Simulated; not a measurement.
# Molecular dynamics, with input and output: CH₈GaNO (part 1 of 3)

System: CH₈GaNO.
Method: RKS revPBE/def2-SVP.

It belongs to a series of runs on one base structure; here: dynamics from the highest image of the converged band.

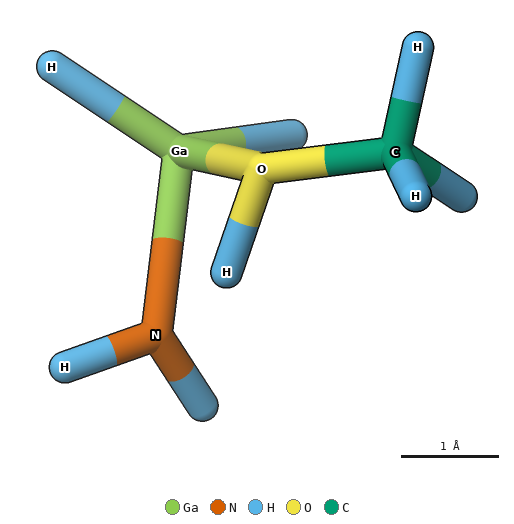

Figure 1. The structure as given in the input (stick view, seen at a tilt). Sticks mark near contacts.

Input
```yaml
crystal:
  periodic: [false, false, false]
  atoms:
    - { symbol: Ga, position_ang: [-1.459787, -0.176566, 0.319347] }
    - { symbol: "N", position_ang: [-0.045764, -1.217275, 1.286532] }
    - { symbol: H, position_ang: [-1.863538, -0.853807, -1.053618] }
    - { symbol: H, position_ang: [-2.347824, 0.713808, 1.270549] }
    - { symbol: H, position_ang: [0.604035, -0.147553, 0.657269] }
    - { symbol: O, position_ang: [0.347884, 0.809426, 0.041796] }
    - { symbol: C, position_ang: [1.024826, 1.014917, -1.19122] }
    - { symbol: H, position_ang: [0.159313, -2.169003, 0.958632] }
    - { symbol: H, position_ang: [-0.063705, -1.235046, 2.313624] }
    - { symbol: H, position_ang: [2.086684, 1.291243, -1.004644] }
    - { symbol: H, position_ang: [1.008162, 0.116734, -1.853901] }
    - { symbol: H, position_ang: [0.549814, 1.853222, -1.744366] }
basis:
  gaussian: { orbitals: def2-SVP }
hamiltonian:
  xc: revpbe
md:
  timestep: 0.5
  n_steps: 200
  ensemble: nve
  temperature: 100.0
  initial_velocities: maxwell_boltzmann
  seed: 9965
```

Hardware: 2 threads of Arm Neoverse V1, 24 GiB of memory available, shared host.

Launched with:
```bash
dft run input.yaml --threads 2 --pin off --max-ram 3072MiB --backend cpu --events-out ev --progress --plain --runs-dir out
```

What the program printed
```
Engine: dft, aarch64-unknown-linux-gnu
Functional definition: revPBE
  parameter kappa = 1.245
  parameter beta = 0.06672455060314922
  exchange = pbe_x(kappa = kappa, mu = beta*pi^2/3)
  correlation = pbe_c(beta = beta)
1292 factors; their error is unknown
mean field evaluation 1: about -57055.7102 eV, gradient 7.6e1 eV
mean field evaluation 2: about -57014.2966 eV, gradient 1.5e2 eV
mean field evaluation 4: about -57066.8822 eV, gradient 1.3e1 eV
mean field evaluation 8: about -57067.1817 eV, gradient 1.9e-1 eV
mean field evaluation 16: about -57067.1260 eV, gradient 5.0e-4 eV
mean field -57067.12595977 eV, -2097.1781975343 hartree, gradient 2.9e-5 eV, S^2 0.000000; 0 other end points of the search recorded, 0 dependent functions left out
the calculation of the forces begins
reference -57067.12601255 eV, -2097.1781994738 hartree; 30, 30 occupied and 84, 84 virtual orbitals, 1292 factors
md step     0: t =     0.00 fs  T =   100.0 K  F+E_penalty+E_count = -57067.12595977 eV  E_kin = 0.129260 eV  conserved = -57066.99669977 eV  (29 SCF iters)
these checks for a lower state are left out or cut short: starts, cluster_reference, orbital_swaps, neighbouring_geometries, increment
1292 factors; their error is unknown
mean field -57067.12350398 eV, -2097.1781072855 hartree, gradient 1.4e-5 eV, S^2 0.000000; 0 other end points of the search recorded, 0 dependent functions left out
the calculation of the forces begins
reference -57067.12355671 eV, -2097.1781092235 hartree; 30, 30 occupied and 84, 84 virtual orbitals, 1292 factors
md step     1: t =     0.50 fs  T =    98.1 K  F+E_penalty+E_count = -57067.12350398 eV  E_kin = 0.126840 eV  conserved = -57066.99666383 eV  (31 SCF iters)
[... from here on the SCF iterations and repeated set-up lines of each step are left out, up to the last step ...]
md step     2: t =     1.00 fs  T =    93.0 K  F+E_penalty+E_count = -57067.11678799 eV  E_kin = 0.120206 eV  conserved = -57066.99658172 eV  (31 SCF iters)
md step     3: t =     1.50 fs  T =    85.6 K  F+E_penalty+E_count = -57067.10708405 eV  E_kin = 0.110607 eV  conserved = -57066.99647664 eV  (32 SCF iters)
md step     4: t =     2.00 fs  T =    77.1 K  F+E_penalty+E_count = -57067.09603629 eV  E_kin = 0.099661 eV  conserved = -57066.99637524 eV  (31 SCF iters)
md step     5: t =     2.50 fs  T =    68.8 K  F+E_penalty+E_count = -57067.08524117 eV  E_kin = 0.088942 eV  conserved = -57066.99629945 eV  (32 SCF iters)
md step     6: t =     3.00 fs  T =    61.6 K  F+E_penalty+E_count = -57067.07590028 eV  E_kin = 0.079638 eV  conserved = -57066.99626259 eV  (32 SCF iters)
md step     7: t =     3.50 fs  T =    56.0 K  F+E_penalty+E_count = -57067.06861987 eV  E_kin = 0.072357 eV  conserved = -57066.99626317 eV  (32 SCF iters)
md step     8: t =     4.00 fs  T =    51.9 K  F+E_penalty+E_count = -57067.06340311 eV  E_kin = 0.067110 eV  conserved = -57066.99629293 eV  (32 SCF iters)
md step     9: t =     4.50 fs  T =    49.1 K  F+E_penalty+E_count = -57067.05979249 eV  E_kin = 0.063456 eV  conserved = -57066.99633603 eV  (32 SCF iters)
md step    10: t =     5.00 fs  T =    47.0 K  F+E_penalty+E_count = -57067.05712194 eV  E_kin = 0.060747 eV  conserved = -57066.99637489 eV  (31 SCF iters)
md step    11: t =     5.50 fs  T =    45.2 K  F+E_penalty+E_count = -57067.05479471 eV  E_kin = 0.058400 eV  conserved = -57066.99639516 eV  (30 SCF iters)
md step    12: t =     6.00 fs  T =    43.4 K  F+E_penalty+E_count = -57067.05250798 eV  E_kin = 0.056118 eV  conserved = -57066.99639002 eV  (31 SCF iters)
md step    13: t =     6.50 fs  T =    41.8 K  F+E_penalty+E_count = -57067.05035712 eV  E_kin = 0.053995 eV  conserved = -57066.99636255 eV  (31 SCF iters)
md step    14: t =     7.00 fs  T =    40.6 K  F+E_penalty+E_count = -57067.04878224 eV  E_kin = 0.052458 eV  conserved = -57066.99632408 eV  (31 SCF iters)
md step    15: t =     7.50 fs  T =    40.3 K  F+E_penalty+E_count = -57067.04837468 eV  E_kin = 0.052080 eV  conserved = -57066.99629490 eV  (31 SCF iters)
md step    16: t =     8.00 fs  T =    41.2 K  F+E_penalty+E_count = -57067.04958949 eV  E_kin = 0.053299 eV  conserved = -57066.99629057 eV  (32 SCF iters)
md step    17: t =     8.50 fs  T =    43.5 K  F+E_penalty+E_count = -57067.05249115 eV  E_kin = 0.056171 eV  conserved = -57066.99631981 eV  (33 SCF iters)
md step    18: t =     9.00 fs  T =    46.6 K  F+E_penalty+E_count = -57067.05662268 eV  E_kin = 0.060244 eV  conserved = -57066.99637851 eV  (29 SCF iters)
md step    19: t =     9.50 fs  T =    50.0 K  F+E_penalty+E_count = -57067.06107117 eV  E_kin = 0.064620 eV  conserved = -57066.99645078 eV  (32 SCF iters)
md step    20: t =    10.00 fs  T =    52.8 K  F+E_penalty+E_count = -57067.06471301 eV  E_kin = 0.068198 eV  conserved = -57066.99651517 eV  (32 SCF iters)
md step    21: t =    10.50 fs  T =    54.1 K  F+E_penalty+E_count = -57067.06654644 eV  E_kin = 0.069994 eV  conserved = -57066.99655292 eV  (32 SCF iters)
md step    22: t =    11.00 fs  T =    53.7 K  F+E_penalty+E_count = -57067.06598385 eV  E_kin = 0.069430 eV  conserved = -57066.99655384 eV  (32 SCF iters)
md step    23: t =    11.50 fs  T =    51.4 K  F+E_penalty+E_count = -57067.06300639 eV  E_kin = 0.066487 eV  conserved = -57066.99651988 eV  (32 SCF iters)
md step    24: t =    12.00 fs  T =    47.7 K  F+E_penalty+E_count = -57067.05814186 eV  E_kin = 0.061681 eV  conserved = -57066.99646134 eV  (32 SCF iters)
md step    25: t =    12.50 fs  T =    43.3 K  F+E_penalty+E_count = -57067.05230535 eV  E_kin = 0.055912 eV  conserved = -57066.99639310 eV  (32 SCF iters)
md step    26: t =    13.00 fs  T =    38.9 K  F+E_penalty+E_count = -57067.04656927 eV  E_kin = 0.050240 eV  conserved = -57066.99632966 eV  (32 SCF iters)
md step    27: t =    13.50 fs  T =    35.3 K  F+E_penalty+E_count = -57067.04193445 eV  E_kin = 0.045652 eV  conserved = -57066.99628242 eV  (31 SCF iters)
md step    28: t =    14.00 fs  T =    33.2 K  F+E_penalty+E_count = -57067.03914856 eV  E_kin = 0.042890 eV  conserved = -57066.99625842 eV  (32 SCF iters)
md step    29: t =    14.50 fs  T =    32.7 K  F+E_penalty+E_count = -57067.03859203 eV  E_kin = 0.042332 eV  conserved = -57066.99626035 eV  (32 SCF iters)
md step    30: t =    15.00 fs  T =    34.0 K  F+E_penalty+E_count = -57067.04023363 eV  E_kin = 0.043947 eV  conserved = -57066.99628705 eV  (31 SCF iters)
md step    31: t =    15.50 fs  T =    36.6 K  F+E_penalty+E_count = -57067.04365071 eV  E_kin = 0.047317 eV  conserved = -57066.99633324 eV  (32 SCF iters)
md step    32: t =    16.00 fs  T =    40.0 K  F+E_penalty+E_count = -57067.04811370 eV  E_kin = 0.051723 eV  conserved = -57066.99639039 eV  (31 SCF iters)
md step    33: t =    16.50 fs  T =    43.5 K  F+E_penalty+E_count = -57067.05273091 eV  E_kin = 0.056286 eV  conserved = -57066.99644502 eV  (32 SCF iters)
md step    34: t =    17.00 fs  T =    46.6 K  F+E_penalty+E_count = -57067.05665342 eV  E_kin = 0.060171 eV  conserved = -57066.99648259 eV  (32 SCF iters)
md step    35: t =    17.50 fs  T =    48.6 K  F+E_penalty+E_count = -57067.05930251 eV  E_kin = 0.062811 eV  conserved = -57066.99649104 eV  (32 SCF iters)
md step    36: t =    18.00 fs  T =    49.6 K  F+E_penalty+E_count = -57067.06055870 eV  E_kin = 0.064093 eV  conserved = -57066.99646529 eV  (32 SCF iters)
md step    37: t =    18.50 fs  T =    49.8 K  F+E_penalty+E_count = -57067.06083269 eV  E_kin = 0.064420 eV  conserved = -57066.99641228 eV  (29 SCF iters)
md step    38: t =    19.00 fs  T =    50.0 K  F+E_penalty+E_count = -57067.06095430 eV  E_kin = 0.064604 eV  conserved = -57066.99635011 eV  (32 SCF iters)
md step    39: t =    19.50 fs  T =    50.7 K  F+E_penalty+E_count = -57067.06188992 eV  E_kin = 0.065588 eV  conserved = -57066.99630212 eV  (32 SCF iters)
md step    40: t =    20.00 fs  T =    52.7 K  F+E_penalty+E_count = -57067.06438299 eV  E_kin = 0.068094 eV  conserved = -57066.99628852 eV  (32 SCF iters)
md step    41: t =    20.50 fs  T =    56.0 K  F+E_penalty+E_count = -57067.06865750 eV  E_kin = 0.072344 eV  conserved = -57066.99631304 eV  (32 SCF iters)
md step    42: t =    21.00 fs  T =    60.3 K  F+E_penalty+E_count = -57067.07432826 eV  E_kin = 0.077960 eV  conserved = -57066.99636817 eV  (32 SCF iters)
md step    43: t =    21.50 fs  T =    65.1 K  F+E_penalty+E_count = -57067.08053007 eV  E_kin = 0.084096 eV  conserved = -57066.99643423 eV  (31 SCF iters)
md step    44: t =    22.00 fs  T =    69.4 K  F+E_penalty+E_count = -57067.08622085 eV  E_kin = 0.089732 eV  conserved = -57066.99648928 eV  (32 SCF iters)
md step    45: t =    22.50 fs  T =    72.7 K  F+E_penalty+E_count = -57067.09052376 eV  E_kin = 0.094007 eV  conserved = -57066.99651690 eV  (31 SCF iters)
md step    46: t =    23.00 fs  T =    74.6 K  F+E_penalty+E_count = -57067.09298792 eV  E_kin = 0.096477 eV  conserved = -57066.99651058 eV  (32 SCF iters)
md step    47: t =    23.50 fs  T =    75.2 K  F+E_penalty+E_count = -57067.09369611 eV  E_kin = 0.097222 eV  conserved = -57066.99647423 eV  (32 SCF iters)
md step    48: t =    24.00 fs  T =    74.9 K  F+E_penalty+E_count = -57067.09320822 eV  E_kin = 0.096789 eV  conserved = -57066.99641969 eV  (30 SCF iters)
md step    49: t =    24.50 fs  T =    74.3 K  F+E_penalty+E_count = -57067.09237345 eV  E_kin = 0.096011 eV  conserved = -57066.99636255 eV  (30 SCF iters)
md step    50: t =    25.00 fs  T =    74.1 K  F+E_penalty+E_count = -57067.09207241 eV  E_kin = 0.095750 eV  conserved = -57066.99632202 eV  (30 SCF iters)
md step    51: t =    25.50 fs  T =    74.8 K  F+E_penalty+E_count = -57067.09293952 eV  E_kin = 0.096629 eV  conserved = -57066.99631034 eV  (31 SCF iters)
md step    52: t =    26.00 fs  T =    76.5 K  F+E_penalty+E_count = -57067.09515562 eV  E_kin = 0.098822 eV  conserved = -57066.99633336 eV  (31 SCF iters)
md step    53: t =    26.50 fs  T =    78.9 K  F+E_penalty+E_count = -57067.09835942 eV  E_kin = 0.101973 eV  conserved = -57066.99638606 eV  (31 SCF iters)
md step    54: t =    27.00 fs  T =    81.4 K  F+E_penalty+E_count = -57067.10172966 eV  E_kin = 0.105277 eV  conserved = -57066.99645261 eV  (31 SCF iters)
md step    55: t =    27.50 fs  T =    83.3 K  F+E_penalty+E_count = -57067.10423561 eV  E_kin = 0.107725 eV  conserved = -57066.99651026 eV  (30 SCF iters)
md step    56: t =    28.00 fs  T =    83.9 K  F+E_penalty+E_count = -57067.10499477 eV  E_kin = 0.108459 eV  conserved = -57066.99653624 eV  (30 SCF iters)
md step    57: t =    28.50 fs  T =    82.9 K  F+E_penalty+E_count = -57067.10362433 eV  E_kin = 0.107107 eV  conserved = -57066.99651698 eV  (31 SCF iters)
md step    58: t =    29.00 fs  T =    80.5 K  F+E_penalty+E_count = -57067.10045061 eV  E_kin = 0.103997 eV  conserved = -57066.99645405 eV  (31 SCF iters)
md step    59: t =    29.50 fs  T =    77.4 K  F+E_penalty+E_count = -57067.09647747 eV  E_kin = 0.100111 eV  conserved = -57066.99636604 eV  (31 SCF iters)
md step    60: t =    30.00 fs  T =    74.9 K  F+E_penalty+E_count = -57067.09309283 eV  E_kin = 0.096810 eV  conserved = -57066.99628282 eV  (31 SCF iters)
md step    61: t =    30.50 fs  T =    73.8 K  F+E_penalty+E_count = -57067.09160132 eV  E_kin = 0.095366 eV  conserved = -57066.99623495 eV  (31 SCF iters)
md step    62: t =    31.00 fs  T =    74.7 K  F+E_penalty+E_count = -57067.09275222 eV  E_kin = 0.096511 eV  conserved = -57066.99624112 eV  (31 SCF iters)
md step    63: t =    31.50 fs  T =    77.5 K  F+E_penalty+E_count = -57067.09645053 eV  E_kin = 0.100151 eV  conserved = -57066.99629998 eV  (31 SCF iters)
md step    64: t =    32.00 fs  T =    81.5 K  F+E_penalty+E_count = -57067.10177149 eV  E_kin = 0.105379 eV  conserved = -57066.99639283 eV  (31 SCF iters)
md step    65: t =    32.50 fs  T =    85.7 K  F+E_penalty+E_count = -57067.10726218 eV  E_kin = 0.110774 eV  conserved = -57066.99648867 eV  (31 SCF iters)
md step    66: t =    33.00 fs  T =    88.9 K  F+E_penalty+E_count = -57067.11141350 eV  E_kin = 0.114855 eV  conserved = -57066.99655881 eV  (31 SCF iters)
md step    67: t =    33.50 fs  T =    90.1 K  F+E_penalty+E_count = -57067.11311020 eV  E_kin = 0.116525 eV  conserved = -57066.99658538 eV  (31 SCF iters)
md step    68: t =    34.00 fs  T =    89.2 K  F+E_penalty+E_count = -57067.11191252 eV  E_kin = 0.115346 eV  conserved = -57066.99656624 eV  (31 SCF iters)
md step    69: t =    34.50 fs  T =    86.3 K  F+E_penalty+E_count = -57067.10809829 eV  E_kin = 0.111586 eV  conserved = -57066.99651241 eV  (32 SCF iters)
md step    70: t =    35.00 fs  T =    82.0 K  F+E_penalty+E_count = -57067.10249387 eV  E_kin = 0.106051 eV  conserved = -57066.99644257 eV  (32 SCF iters)
md step    71: t =    35.50 fs  T =    77.2 K  F+E_penalty+E_count = -57067.09618173 eV  E_kin = 0.099805 eV  conserved = -57066.99637637 eV  (32 SCF iters)
md step    72: t =    36.00 fs  T =    72.6 K  F+E_penalty+E_count = -57067.09019311 eV  E_kin = 0.093864 eV  conserved = -57066.99632868 eV  (31 SCF iters)
md step    73: t =    36.50 fs  T =    68.8 K  F+E_penalty+E_count = -57067.08527620 eV  E_kin = 0.088970 eV  conserved = -57066.99630606 eV  (32 SCF iters)
md step    74: t =    37.00 fs  T =    66.1 K  F+E_penalty+E_count = -57067.08178938 eV  E_kin = 0.085482 eV  conserved = -57066.99630698 eV  (32 SCF iters)
md step    75: t =    37.50 fs  T =    64.5 K  F+E_penalty+E_count = -57067.07972184 eV  E_kin = 0.083398 eV  conserved = -57066.99632414 eV  (30 SCF iters)
md step    76: t =    38.00 fs  T =    63.8 K  F+E_penalty+E_count = -57067.07880873 eV  E_kin = 0.082461 eV  conserved = -57066.99634741 eV  (30 SCF iters)
md step    77: t =    38.50 fs  T =    63.7 K  F+E_penalty+E_count = -57067.07869423 eV  E_kin = 0.082327 eV  conserved = -57066.99636773 eV  (30 SCF iters)
md step    78: t =    39.00 fs  T =    64.0 K  F+E_penalty+E_count = -57067.07908860 eV  E_kin = 0.082713 eV  conserved = -57066.99637520 eV  (30 SCF iters)
md step    79: t =    39.50 fs  T =    64.6 K  F+E_penalty+E_count = -57067.07989600 eV  E_kin = 0.083529 eV  conserved = -57066.99636713 eV  (31 SCF iters)
md step    80: t =    40.00 fs  T =    65.7 K  F+E_penalty+E_count = -57067.08126355 eV  E_kin = 0.084918 eV  conserved = -57066.99634555 eV  (31 SCF iters)
md step    81: t =    40.50 fs  T =    67.5 K  F+E_penalty+E_count = -57067.08354627 eV  E_kin = 0.087228 eV  conserved = -57066.99631845 eV  (31 SCF iters)
md step    82: t =    41.00 fs  T =    70.3 K  F+E_penalty+E_count = -57067.08717738 eV  E_kin = 0.090879 eV  conserved = -57066.99629826 eV  (30 SCF iters)
md step    83: t =    41.50 fs  T =    74.4 K  F+E_penalty+E_count = -57067.09247031 eV  E_kin = 0.096173 eV  conserved = -57066.99629755 eV  (31 SCF iters)
md step    84: t =    42.00 fs  T =    79.8 K  F+E_penalty+E_count = -57067.09941858 eV  E_kin = 0.103093 eV  conserved = -57066.99632569 eV  (31 SCF iters)
md step    85: t =    42.50 fs  T =    86.0 K  F+E_penalty+E_count = -57067.10757123 eV  E_kin = 0.111191 eV  conserved = -57066.99638035 eV  (30 SCF iters)
md step    86: t =    43.00 fs  T =    92.5 K  F+E_penalty+E_count = -57067.11606470 eV  E_kin = 0.119615 eV  conserved = -57066.99644955 eV  (31 SCF iters)
md step    87: t =    43.50 fs  T =    98.5 K  F+E_penalty+E_count = -57067.12380844 eV  E_kin = 0.127293 eV  conserved = -57066.99651545 eV  (31 SCF iters)
md step    88: t =    44.00 fs  T =   103.0 K  F+E_penalty+E_count = -57067.12976065 eV  E_kin = 0.133199 eV  conserved = -57066.99656124 eV  (31 SCF iters)
md step    89: t =    44.50 fs  T =   105.7 K  F+E_penalty+E_count = -57067.13318756 eV  E_kin = 0.136610 eV  conserved = -57066.99657751 eV  (31 SCF iters)
md step    90: t =    45.00 fs  T =   106.2 K  F+E_penalty+E_count = -57067.13381545 eV  E_kin = 0.137252 eV  conserved = -57066.99656345 eV  (31 SCF iters)
md step    91: t =    45.50 fs  T =   104.7 K  F+E_penalty+E_count = -57067.13184820 eV  E_kin = 0.135323 eV  conserved = -57066.99652483 eV  (31 SCF iters)
md step    92: t =    46.00 fs  T =   101.7 K  F+E_penalty+E_count = -57067.12788016 eV  E_kin = 0.131409 eV  conserved = -57066.99647092 eV  (30 SCF iters)
md step    93: t =    46.50 fs  T =    97.7 K  F+E_penalty+E_count = -57067.12275729 eV  E_kin = 0.126347 eV  conserved = -57066.99641052 eV  (30 SCF iters)
md step    94: t =    47.00 fs  T =    93.7 K  F+E_penalty+E_count = -57067.11743305 eV  E_kin = 0.121081 eV  conserved = -57066.99635228 eV  (31 SCF iters)
md step    95: t =    47.50 fs  T =    90.1 K  F+E_penalty+E_count = -57067.11282817 eV  E_kin = 0.116523 eV  conserved = -57066.99630485 eV  (31 SCF iters)
md step    96: t =    48.00 fs  T =    87.7 K  F+E_penalty+E_count = -57067.10969105 eV  E_kin = 0.113414 eV  conserved = -57066.99627678 eV  (31 SCF iters)
md step    97: t =    48.50 fs  T =    86.8 K  F+E_penalty+E_count = -57067.10846059 eV  E_kin = 0.112185 eV  conserved = -57066.99627520 eV  (30 SCF iters)
md step    98: t =    49.00 fs  T =    87.3 K  F+E_penalty+E_count = -57067.10915835 eV  E_kin = 0.112856 eV  conserved = -57066.99630232 eV  (31 SCF iters)
md step    99: t =    49.50 fs  T =    89.0 K  F+E_penalty+E_count = -57067.11135920 eV  E_kin = 0.115007 eV  conserved = -57066.99635246 eV  (31 SCF iters)
md step   100: t =    50.00 fs  T =    91.2 K  F+E_penalty+E_count = -57067.11428457 eV  E_kin = 0.117873 eV  conserved = -57066.99641151 eV  (31 SCF iters)
md step   101: t =    50.50 fs  T =    93.3 K  F+E_penalty+E_count = -57067.11702195 eV  E_kin = 0.120561 eV  conserved = -57066.99646110 eV  (31 SCF iters)
md step   102: t =    51.00 fs  T =    94.6 K  F+E_penalty+E_count = -57067.11881189 eV  E_kin = 0.122327 eV  conserved = -57066.99648460 eV  (31 SCF iters)
md step   103: t =    51.50 fs  T =    95.0 K  F+E_penalty+E_count = -57067.11930032 eV  E_kin = 0.122825 eV  conserved = -57066.99647514 eV  (31 SCF iters)
md step   104: t =    52.00 fs  T =    94.5 K  F+E_penalty+E_count = -57067.11864432 eV  E_kin = 0.122206 eV  conserved = -57066.99643833 eV  (31 SCF iters)
md step   105: t =    52.50 fs  T =    93.6 K  F+E_penalty+E_count = -57067.11741924 eV  E_kin = 0.121028 eV  conserved = -57066.99639137 eV  (31 SCF iters)
md step   106: t =    53.00 fs  T =    92.8 K  F+E_penalty+E_count = -57067.11635431 eV  E_kin = 0.119999 eV  conserved = -57066.99635525 eV  (31 SCF iters)
md step   107: t =    53.50 fs  T =    92.6 K  F+E_penalty+E_count = -57067.11600970 eV  E_kin = 0.119664 eV  conserved = -57066.99634573 eV  (31 SCF iters)
```

The revPBE/def2-SVP dynamics run behind this (12 atoms in its input) took 7.5 min on 2 threads of Arm Neoverse V1. The machine was shared, so the time is rough. The program was a development build.
